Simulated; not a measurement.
# H₂ on a two-dimensional sheet of GaN of the honeycomb type: a line through a two-coordinate scan

Aim: follow the energy of H₂ on a two-dimensional sheet of GaN of the honeycomb type (8 atoms of substrate and one adsorbate in a 2 × 2 cell) along one coordinate, distance H9-H10, with the other held at height of the H2 axis above the plane of Ga1 = 1.73 Å.

Method: DFT PBE+D3(BJ), scalar-relativistic, plane waves, PAW.

16 further runs of the same task are left out: 16 set aside as unsound or not needed. Runs told in other sessions of the task aren't counted.

### 1 The structure to begin with

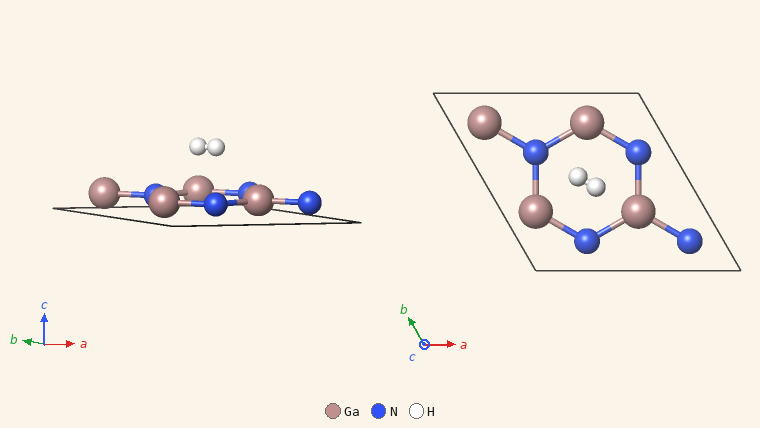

The starting structure, seen from the side (left, normal up) and from above (right) (gallium pink, nitrogen blue, hydrogen white; 1×1 surface cells, with atoms on the cell's edges repeated; the outline under the slab is one cell, and the vacuum is left out).

As a file:

```
CELL_PARAMETERS angstrom
6.41315 0.00000 0.00000
-3.20657 5.55395 0.00000
0.00000 0.00000 18.00000
ATOMIC_POSITIONS crystal
Ga 0.16667 0.33333 0.22222
Ga 0.16667 0.83333 0.22222
Ga 0.66667 0.33333 0.22222
Ga 0.66667 0.83333 0.22222
N 0.33333 0.16667 0.22222
N 0.33333 0.66667 0.22222
N 0.83333 0.16667 0.22222
N 0.83333 0.66667 0.22222
H 0.47074 0.52926 0.31833
H 0.52926 0.47074 0.31833
```

This is the geometry of the first run shown, built on a cell relaxed beforehand with the same method.

### 2 What is varied

Atoms count from 1 in the order of the input.

H2 lies flat over one site of a rigid substrate while its bond length and height are varied.

The axes are (1) distance H9-H10: 8 values from 0.650 to 2.650 Å; (2) height of the H2 axis above the plane of Ga1: 9 values from 0.45 to 3.60 Å.

Nothing else is relaxed. Points are written as (first, second).

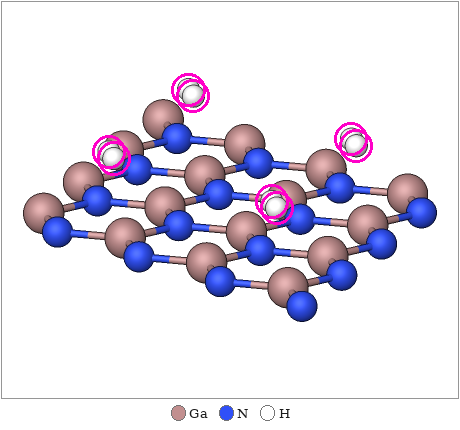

The geometry at (0.650 Å, 1.73 Å). Rings mark the moved atoms.

### 3 Grid point (0.650 Å, 1.73 Å)

The cell repeats along c, and a dipole correction in the vacuum removes the field between the copies.

input.yaml reads:

```yaml
crystal:
  lattice:
    - [6.4131457442, -1.0e-10, 0.0]
    - [-3.206572872, 5.5539471327, 0.0]
    - [0.0, 0.0, 18.0]
  atoms:
    - { symbol: Ga, position: [0.1666666667, 0.3333333333, 0.2222222222] }
    - { symbol: Ga, position: [0.1666666667, 0.8333333333, 0.2222222222] }
    - { symbol: Ga, position: [0.6666666667, 0.3333333333, 0.2222222222] }
    - { symbol: Ga, position: [0.6666666667, 0.8333333333, 0.2222222222] }
    - { symbol: "N", position: [0.3333333333, 0.1666666667, 0.2222222222] }
    - { symbol: "N", position: [0.3333333333, 0.6666666667, 0.2222222222] }
    - { symbol: "N", position: [0.8333333333, 0.1666666667, 0.2222222222] }
    - { symbol: "N", position: [0.8333333333, 0.6666666667, 0.2222222222] }
    - { symbol: H, position: [0.4707415292, 0.5292584708, 0.3183333333] }
    - { symbol: H, position: [0.5292584708, 0.4707415292, 0.3183333333] }
basis:
  ecutwfc: 420
kpoints:
  mp_grid: { grid: [6, 6, 1] }
hamiltonian:
  xc: pbe
  pseudopotentials: { kind: paw, paw: { folder: soft_1 } }
  dispersion: d3bj
scf:
  occupations: { method: gaussian, width: 0.05 }
output:
  forces: true
  eigenvalues: true
efield:
  axis: 3
  dipole_correction: true
  ramp_width: 0.04
```

Command:

```bash
> dft run input.yaml --threads 1 --pin off --max-ram 3072MiB --backend cpu --events-out ev --progress --plain --runs-dir out
```

Log, cut to the lines that bear on the results:

```text
Warning: RAYON_NUM_THREADS=1 ignored (pool sized by the plan → 1); use --threads N
[...]
Pseudopotentials: kind: paw
Pseudopotential: Ga, paw, valence charge 13, recommended cutoff 420 eV (normal), <dir>
Pseudopotential: N, paw, valence charge 5, recommended cutoff 420 eV (normal), <dir>
Pseudopotential: H, paw, valence charge 1, recommended cutoff 420 eV (normal), <dir>
Functional definition: PBE
[...]
Crystal: 10 atoms, lattice volume = 641.129 Å³
Basis set: ecut = 420 eV, 12553 PW (Γ), exchange–correlation on 90×90×250 points (8 copies of the dense FFT grid, shifted against one another)
Bands: 47, of which v1, the nominal top of the filled ones, is band 37 counted from 1 (36 counted from 0)
Symmetry: 2 space group operations
[...]
E sigma→0 (E₀):  -16700.602648 eV
Fermi energy:    -1.945528 eV
Dipole field:    D = 0.005293 V/Å  (p = 0.018753 e·Å, saw-weighted, corrected)
Work function:   Φ+ = 4.0432 eV   Φ− = 4.1386 eV
Levels:          The Fermi level and band energies are counted from a zero that moves with the ramp; work functions are not
[...]
--- Forces (eV/Å), atoms counted from 1 ---
  atom   1  Ga    -0.07224929    -0.11854425    -0.21343300
  atom   2  Ga    -0.05578259     0.03220609    -0.16853046
  atom   3  Ga     0.12589442    -0.07268518    -0.29431766
  atom   4  Ga     0.06653769     0.12184184    -0.21343300
  atom   5  N      0.01171849    -0.23646088    -0.17982082
  atom   6  N     -0.13506509     0.07797986    -0.09673007
  atom   7  N     -0.00176016     0.00101623     0.04673987
  atom   8  N      0.21064037     0.10808193    -0.17982082
[...]
--- Band table (eV; the first three rows and the last of 13) ---
[...]
```

It took 57 s on 1 thread of Arm Neoverse V1, shared host; peak memory 0.75 GiB.

This gives gap on the mesh 2.47 eV; ionisation potential 5.28 eV (top face), 5.38 eV (bottom face); electron affinity 2.81 eV (top face), 2.90 eV (bottom face); dipole along +c 0.019 e·Å per cell.

### 4 Point (0.750 Å, 1.73 Å)

Edit input.yaml of step 3 so:

```diff
@@ -14,4 +14,4 @@
     - { symbol: "N", position: [0.8333333333, 0.6666666667, 0.2222222222] }
-    - { symbol: H, position: [0.4707415292, 0.5292584708, 0.3183333333] }
-    - { symbol: H, position: [0.5292584708, 0.4707415292, 0.3183333333] }
+    - { symbol: H, position: [0.466240226, 0.533759774, 0.3183333333] }
+    - { symbol: H, position: [0.533759774, 0.466240226, 0.3183333333] }
 basis:
```

Command:

```bash
> dft run input.yaml --threads 1 --pin off --max-ram 3072MiB --backend cpu --events-out ev --progress --plain --runs-dir out
```

Log:

```text
[... 39 lines left out ...]
SCF 1 converged in 10 iterations: F = -16700.820202 eV  dr2 = 3.14e-8
SCF converged after 10 iterations
Free energy (F): -16700.820202 eV
Harris-Foulkes:  -16700.820202 eV  (|F-HF|=1.25e-8)
Internal energy: -16700.820202 eV  (E = F + TS)
E sigma→0 (E₀):  -16700.820202 eV
Fermi energy:    -1.959060 eV
Dipole field:    D = 0.002413 V/Å  (p = 0.008550 e·Å, saw-weighted, corrected)
Work function:   Φ+ = 4.0884 eV   Φ− = 4.1320 eV
Levels:          The Fermi level and band energies are counted from a zero that moves with the ramp; work functions are not
--- Per-component energies (eV) ---
  E_band       = -941.290857
  E_kinetic    = 983.066552
  E_local      = -39788.687264  (includes V_loc(G=0)·N_el)
  E_nonlocal   = -222.413612
  E_hartree    = 20178.903238
  E_xc         = -503.687416
  E_vxc        = -541.287976  (∫ρ·V_xc dr)
  E_paw        = -8490.585748  (= ΣΔE_a)
  E_vpaw       = -1729.918237  (= ΣTr[D̂ρ^β])
  E_aug_tail   = 0.000597  (compensation charges beyond the density's cutoff)
  E_efield     = 0.000010  (sawtooth field / dipole correction)
  E_vefield    = 0.146138  (∫n·V_field dr)
  E_ewald      = 11143.402145
  E_disp       = -0.818706  (pairwise vdW)
  E_smearing   = -0.000000  (= −TS)
  E_closure    = -0.000000  (closes the sum)
  Σ components = -16700.820202   (vs F -16700.820202, Δ=0.00e0)
--- Forces (eV/Å), atoms counted from 1 ---
  atom   1  Ga    -0.05557790    -0.13684008    -0.19643354
  atom   2  Ga    -0.08040316     0.04642079    -0.17209825
  atom   3  Ga     0.11887863    -0.06863461    -0.28687672
  atom   4  Ga     0.09071803     0.11655191    -0.19643354
  atom   5  N      0.01207351    -0.26445436    -0.20693531
  atom   6  N     -0.12988441     0.07498880    -0.09196284
  atom   7  N     -0.00167687     0.00096814     0.04474248
  atom   8  N      0.23506094     0.12177121    -0.20693531
  atom   9  H     -0.18105525     0.10453230     0.62171840
  atom  10  H     -0.00813715     0.00469799     0.69140123
  max |Σ_I F_I| component: 1.87e-4 eV/Å
--- Band table (eV; the first three rows and the last of 13) ---
  k-point 0: bands = ["-18.4728", "-17.8500", "-17.8298", "-17.8102", "-16.5676", "-16.5671", "-16.4969", "-16.4908", "-16.4691", "-16.4432", "-16.4398", "-16.4325", "-16.3528", "-16.3464", "-16.3430", "-16.2876", "-16.2838", "-16.2722", "-16.2452", "-16.2425", "-15.6536", "-14.4951", "-14.4565", "-14.4298", "-9.9554", "-9.2818", "-9.2775", "-8.1293", "-5.2861", "-5.2533", "-5.2402", "-5.2340", "-3.6635", "-3.5266", "-3.4806", "-3.4509", "-3.4501", "-0.7060", "1.0950", "1.4289", "1.4558", "1.8636", "1.9117", "1.9426", "2.0166", "2.3859", "2.7347"]
  k-point 1: bands = ["-18.4192", "-17.8669", "-17.8232", "-17.8142", "-16.5712", "-16.5483", "-16.5102", "-16.5039", "-16.4634", "-16.4577", "-16.4357", "-16.4280", "-16.3576", "-16.3506", "-16.3438", "-16.2907", "-16.2869", "-16.2859", "-16.2576", "-16.2504", "-15.6165", "-14.6293", "-14.4621", "-14.4471", "-9.7936", "-9.1311", "-8.9888", "-8.0710", "-5.5695", "-5.5560", "-5.1604", "-5.1526", "-4.0468", "-3.7510", "-3.6236", "-3.5885", "-3.4771", "-0.2863", "1.1985", "1.5411", "1.5991", "1.9071", "2.0274", "2.1922", "2.2552", "2.5746", "2.8750"]
  k-point 2: bands = ["-18.2773", "-17.9494", "-17.8094", "-17.8064", "-16.5754", "-16.5408", "-16.5352", "-16.4933", "-16.4907", "-16.4481", "-16.4255", "-16.4158", "-16.3735", "-16.3611", "-16.3434", "-16.3366", "-16.3011", "-16.2897", "-16.2754", "-16.2602", "-15.5000", "-14.9681", "-14.4577", "-14.4430", "-9.4758", "-8.7647", "-8.4100", "-7.7022", "-6.1957", "-6.1141", "-5.3222", "-4.9600", "-4.8595", "-4.1012", "-3.9683", "-3.6705", "-3.4520", "0.4169", "1.3555", "1.6351", "1.8240", "1.9457", "2.4806", "2.5171", "2.7563", "3.1437", "3.2757"]
  k-point 12: bands = ["-18.1217", "-18.0743", "-17.8233", "-17.7818", "-16.5688", "-16.5572", "-16.5553", "-16.5115", "-16.4459", "-16.4378", "-16.4099", "-16.4005", "-16.3931", "-16.3881", "-16.3683", "-16.3502", "-16.3090", "-16.2870", "-16.2853", "-16.2607", "-15.3042", "-15.2657", "-14.4740", "-14.4201", "-9.3082", "-8.5243", "-8.2309", "-6.6760", "-6.6371", "-6.5367", "-6.3390", "-4.9313", "-4.4574", "-4.4002", "-4.3326", "-3.5927", "-3.4725", "0.7232", "1.2904", "1.7321", "1.8113", "2.1280", "2.6176", "3.0567", "3.1545", "3.1872", "3.4515"]
```

It took 63 s on 1 thread of Arm Neoverse V1, shared host; peak memory 0.75 GiB.

From the log: gap on the mesh 2.51 eV; ionisation potential 5.34 eV (top face), 5.39 eV (bottom face); electron affinity 2.84 eV (top face), 2.88 eV (bottom face); dipole along +c 0.009 e·Å per cell.

(Continued in part 2 of 4.)
